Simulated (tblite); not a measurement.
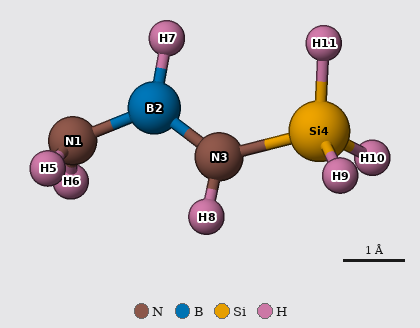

Fig. 1: The structure as given in the input (ball-and-stick view, seen at a tilt; atoms are numbered from 1 in the order of the input).

# Run report: BSiN₂H₇, saddle-point search

BSiN₂H₇, SMILES NBN[SiH3], computed with GFN2-xTB saddle search (eigenvector following) and harmonic vibrations, gas phase (tblite 0.8.0).

The program's output:
```
step      E/eV     max force
  0    -338.18734   0.0576
  1    -338.18648   0.0450
  2    -338.18661   0.0112
  3    -338.18619   0.0877
  4    -338.18674   0.0203
  5    -338.18682   0.0276
  6    -338.18692   0.0057
  7    -338.18694   0.0064
  8    -338.18696   0.0033
lowest wavenumbers (cm-1): -507.9 41.5 125.4 207.5 379.1 567.2
```

Trajectory as extended XYZ (Å, eV, eV/Å), 9 frames, from step=0 to step=8:
```
11
Properties=species:S:1:pos:R:3:forces:R:3 step=0 energy=-338.18734
N     2.2902    0.2712   -0.0291   -0.0060  -0.0030   0.0050
B     0.8813    0.5635    0.2459    0.0070   0.0160  -0.0080
N    -0.1563   -0.3003   -0.1461    0.0010   0.0230  -0.0300
Si   -1.8802   -0.1503    0.0452    0.0080  -0.0020   0.0080
H     2.4931    0.1383   -1.0116   -0.0330  -0.0470  -0.0050
H     2.6343   -0.5485    0.4535    0.0180   0.0250   0.0160
H     0.5907    1.5535    0.8022    0.0010  -0.0090   0.0220
H     0.1298   -1.1528   -0.6111    0.0010   0.0080  -0.0080
H    -2.4795   -0.5892   -1.2206    0.0070   0.0050   0.0030
H    -2.3145   -1.0298    1.1372    0.0010  -0.0110   0.0030
H    -2.1891    1.2445    0.3346   -0.0060  -0.0050  -0.0060
11
Properties=species:S:1:pos:R:3:forces:R:3 step=1 energy=-338.18648
N     2.2918    0.2644   -0.0244   -0.0120  -0.0130   0.0080
B     0.8826    0.5888    0.2184    0.0020   0.0080   0.0000
N    -0.1547   -0.2908   -0.1383    0.0160  -0.0110  -0.0110
Si   -1.8795   -0.1552    0.0512   -0.0180   0.0020   0.0090
H     2.5045    0.1114   -1.0022   -0.0100  -0.0080   0.0100
H     2.6040   -0.5613    0.4717   -0.0050   0.0280  -0.0080
H     0.5942    1.6101    0.7198    0.0120  -0.0410  -0.0140
H     0.1359   -1.1631   -0.5649   -0.0060   0.0370   0.0160
H    -2.4755   -0.5347   -1.2368    0.0100   0.0080   0.0230
H    -2.3089   -1.0935    1.0984    0.0090   0.0200  -0.0240
H    -2.1942    1.2239    0.4070    0.0030  -0.0310  -0.0080
11
Properties=species:S:1:pos:R:3:forces:R:3 step=2 energy=-338.18661
N     2.2916    0.2626   -0.0224   -0.0050  -0.0030   0.0050
B     0.8829    0.5925    0.2129    0.0010   0.0010   0.0010
N    -0.1544   -0.2893   -0.1363    0.0030  -0.0020  -0.0020
Si   -1.8794   -0.1559    0.0526   -0.0040   0.0010   0.0010
H     2.5083    0.1109   -0.9992    0.0010   0.0000   0.0000
H     2.5964   -0.5659    0.4729   -0.0030   0.0060  -0.0040
H     0.5955    1.6179    0.7032    0.0030  -0.0090  -0.0060
H     0.1371   -1.1637   -0.5559   -0.0010   0.0070   0.0050
H    -2.4747   -0.5253   -1.2374    0.0010   0.0020   0.0040
H    -2.3072   -1.1024    1.0910    0.0020   0.0030  -0.0050
H    -2.1962    1.2186    0.4184    0.0010  -0.0060   0.0000
11
Properties=species:S:1:pos:R:3:forces:R:3 step=3 energy=-338.18619
N     2.2894    0.2674   -0.0338    0.0540  -0.0040  -0.0690
B     0.8819    0.6041    0.1864   -0.0620  -0.0100  -0.0080
N    -0.1544   -0.2986   -0.1146    0.0480  -0.0340  -0.0090
Si   -1.8805   -0.1580    0.0550   -0.0510   0.0040  -0.0010
H     2.5107    0.0710   -1.0032   -0.0220   0.0110   0.0660
H     2.6007   -0.5323    0.5018    0.0000  -0.0140   0.0040
H     0.5939    1.6538    0.6239   -0.0040  -0.0290  -0.0130
H     0.1392   -1.1953   -0.4881   -0.0160   0.0770   0.0280
H    -2.4723   -0.4459   -1.2619    0.0270   0.0160   0.0690
H    -2.3233   -1.1648    1.0336    0.0180   0.0480  -0.0470
H    -2.1853    1.1986    0.5009    0.0070  -0.0650  -0.0210
11
Properties=species:S:1:pos:R:3:forces:R:3 step=4 energy=-338.18674
N     2.2912    0.2640   -0.0263   -0.0030   0.0080   0.0010
B     0.8824    0.5976    0.2013    0.0070   0.0010   0.0010
N    -0.1542   -0.2915   -0.1292   -0.0090   0.0090   0.0020
Si   -1.8796   -0.1567    0.0539    0.0070   0.0000   0.0010
H     2.5094    0.0921   -0.9993    0.0010  -0.0020  -0.0060
H     2.5967   -0.5529    0.4868    0.0030  -0.0060   0.0040
H     0.5943    1.6320    0.6698   -0.0010   0.0090   0.0040
H     0.1383   -1.1729   -0.5319    0.0040  -0.0190  -0.0060
H    -2.4740   -0.4934   -1.2445   -0.0040  -0.0020  -0.0110
H    -2.3106   -1.1268    1.0675   -0.0030  -0.0080   0.0070
H    -2.1938    1.2085    0.4522   -0.0010   0.0090   0.0030
11
Properties=species:S:1:pos:R:3:forces:R:3 step=5 energy=-338.18682
N     2.2910    0.2669   -0.0317    0.0060  -0.0100  -0.0040
B     0.8821    0.6025    0.1916   -0.0110  -0.0030  -0.0020
N    -0.1537   -0.2958   -0.1193    0.0130  -0.0130  -0.0040
Si   -1.8797   -0.1575    0.0545   -0.0090  -0.0010  -0.0010
H     2.5072    0.0761   -1.0021   -0.0020   0.0010   0.0110
H     2.5987   -0.5399    0.4967   -0.0030   0.0090  -0.0060
H     0.5931    1.6465    0.6400    0.0010  -0.0100  -0.0050
H     0.1400   -1.1867   -0.5025   -0.0060   0.0250   0.0100
H    -2.4717   -0.4612   -1.2551    0.0060   0.0040   0.0150
H    -2.3182   -1.1512    1.0438    0.0040   0.0100  -0.0110
H    -2.1887    1.2004    0.4839    0.0010  -0.0120  -0.0030
11
Properties=species:S:1:pos:R:3:forces:R:3 step=6 energy=-338.18692
N     2.2908    0.2680   -0.0354    0.0020  -0.0040  -0.0020
B     0.8815    0.6064    0.1819   -0.0030  -0.0010   0.0000
N    -0.1533   -0.2982   -0.1119    0.0030  -0.0010  -0.0010
Si   -1.8798   -0.1581    0.0556   -0.0030   0.0000   0.0000
H     2.5078    0.0611   -1.0022   -0.0010   0.0010   0.0050
H     2.5990   -0.5293    0.5067   -0.0020   0.0040  -0.0030
H     0.5915    1.6575    0.6116    0.0010  -0.0040  -0.0020
H     0.1412   -1.1944   -0.4808   -0.0010   0.0050   0.0020
H    -2.4696   -0.4337   -1.2605    0.0020   0.0010   0.0050
H    -2.3219   -1.1706    1.0231    0.0010   0.0040  -0.0040
H    -2.1872    1.1911    0.5118    0.0010  -0.0050  -0.0010
11
Properties=species:S:1:pos:R:3:forces:R:3 step=7 energy=-338.18694
N     2.2906    0.2690   -0.0380    0.0020  -0.0040  -0.0020
B     0.8812    0.6087    0.1761   -0.0030  -0.0010   0.0000
N    -0.1530   -0.3000   -0.1071    0.0030  -0.0020  -0.0010
Si   -1.8798   -0.1583    0.0562   -0.0030   0.0000   0.0000
H     2.5076    0.0519   -1.0025   -0.0010   0.0010   0.0060
H     2.5995   -0.5222    0.5126   -0.0020   0.0040  -0.0030
H     0.5905    1.6643    0.5943    0.0010  -0.0040  -0.0020
H     0.1420   -1.1999   -0.4662   -0.0010   0.0060   0.0020
H    -2.4682   -0.4160   -1.2642    0.0020   0.0010   0.0050
H    -2.3246   -1.1827    1.0098    0.0010   0.0040  -0.0040
H    -2.1859    1.1853    0.5291    0.0010  -0.0050  -0.0020
11
Properties=species:S:1:pos:R:3:forces:R:3 step=8 energy=-338.18696
N     2.2905    0.2697   -0.0400    0.0010  -0.0020  -0.0010
B     0.8809    0.6105    0.1713   -0.0010   0.0000   0.0000
N    -0.1528   -0.3014   -0.1033    0.0020  -0.0010   0.0000
Si   -1.8797   -0.1585    0.0567   -0.0020   0.0000   0.0000
H     2.5075    0.0445   -1.0026   -0.0010   0.0000   0.0030
H     2.5999   -0.5165    0.5172   -0.0010   0.0020  -0.0020
H     0.5897    1.6695    0.5802    0.0000  -0.0020  -0.0010
H     0.1427   -1.2041   -0.4546   -0.0010   0.0030   0.0010
H    -2.4670   -0.4019   -1.2668    0.0010   0.0010   0.0030
H    -2.3267   -1.1922    0.9990    0.0010   0.0020  -0.0020
H    -2.1850    1.1804    0.5428    0.0000  -0.0030  -0.0010
```

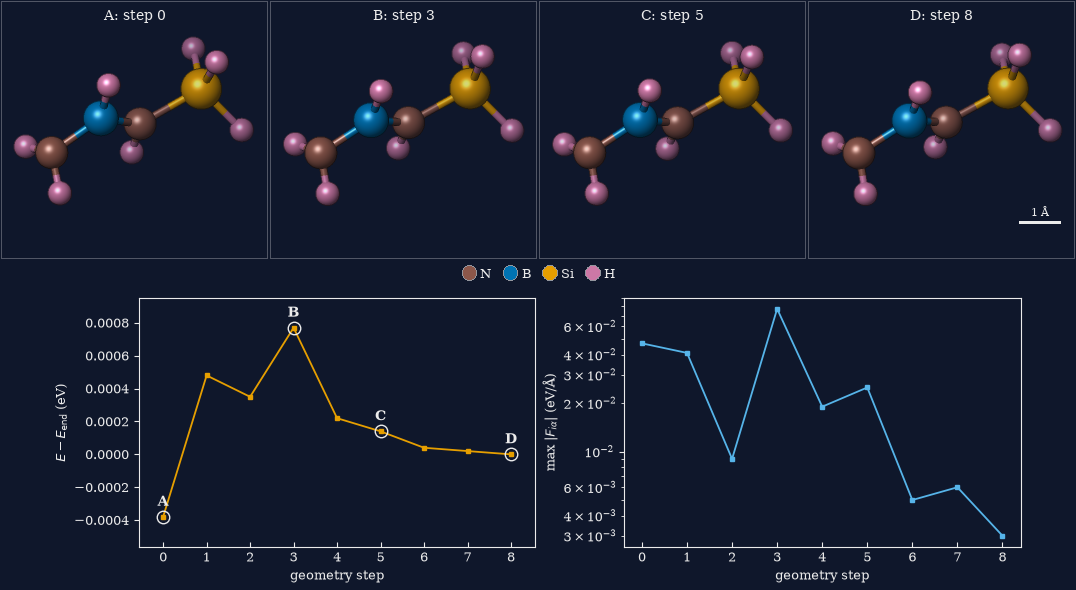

Fig. 2: Frames of the saddle-point search (ball-and-stick view, seen at a tilt) above the curves, on which the letters mark them (steps are counted from 0).

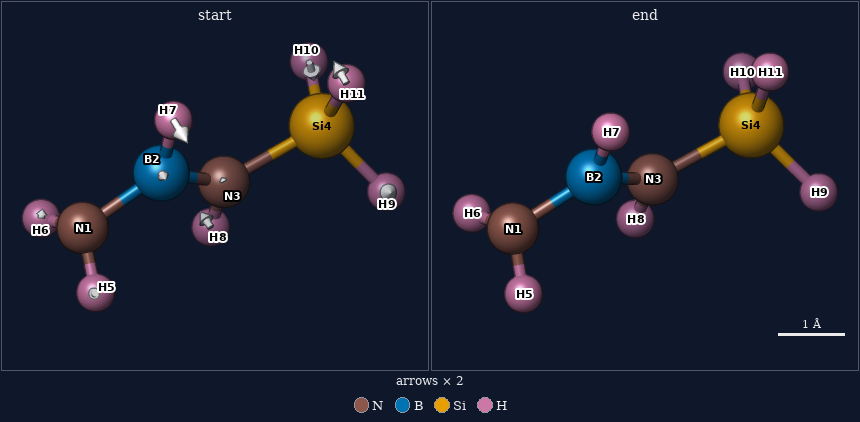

Fig. 3: Before (left) and after (right) the saddle-point search, at one scale (ball-and-stick view, seen at a tilt). The white arrows give the displacements, magnified 2 times. The energy rises by next to nothing (0.0 eV) in 8 geometry steps. Largest force component: 0.047 eV/Å at the start, 0.003 eV/Å at the end. The atom that moves furthest after the best rigid fit is H7 (0.25 Å). By element the largest moves are H 0.25 Å, B 0.09 Å, N 0.04 Å, Si 0.01 Å. (Atoms are counted from 1 in the order of the input.)

The run was set up as follows.

Input file:
```
{"job": {"xc": "GFN2-xTB", "basis": "xTB", "kind": "saddle"}, "charge": 0, "multiplicity": 1}
N      2.290215     0.271212    -0.029066
B      0.881314     0.563469     0.245880
N     -0.156254    -0.300333    -0.146050
Si    -1.880190    -0.150344     0.045156
H      2.493116     0.138324    -1.011584
H      2.634350    -0.548487     0.453489
H      0.590736     1.553523     0.802214
H      0.129847    -1.152792    -0.611147
H     -2.479517    -0.589226    -1.220648
H     -2.314482    -1.029848     1.137205
H     -2.189134     1.244501     0.334552
```

The first line tells a small driver script what to run in tblite; the rest is the geometry in Å.

Command:
```bash
OMP_NUM_THREADS=1 python <driver script> task.json out
```

Key numbers:

```csv
quantity,value
outcome,converged
total energy,−338.1870 eV
point group,Cs
hardware,"1 CPU thread, shared host"
wall time,2.4 s
peak memory,0.19 GiB
```

Hardware: one thread of Arm Neoverse N1. The machine was shared with other jobs.
